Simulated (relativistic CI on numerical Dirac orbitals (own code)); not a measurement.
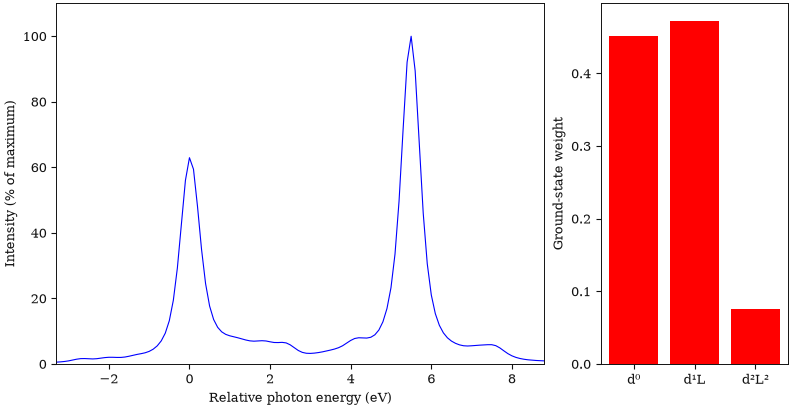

L₂,₃ X-ray absorption of nominal Ti⁴⁺ (d⁰) with Δ = 1.8, U_dd = 5.1, U_pd = 5.7, 10Dq = −0.25 (ligand 0), V(eg) = 0.82, V(t2g) = −1.4 eV, final-state hopping scaled by 0.9. Charge-transfer multiplet model of a cubic metal–ligand cluster, up to 2 ligand holes (L), atomic integrals computed for Dirac–Coulomb–Breit ions and scaled by 0.7, 300 K, Voigt broadening (Lorentzian 0.4 eV, Gaussian 0.3 eV). Energies are counted from the highest peak in the lower part of the range.

Q: What does the figure show?

A: The main maxima lie at 0.0 eV (63) and 5.5 eV (100), heights in % of the largest. The ground state is 45 % d⁰, 47 % d¹L and 8 % d²L², with 0.62 d electrons and S = 0.00.
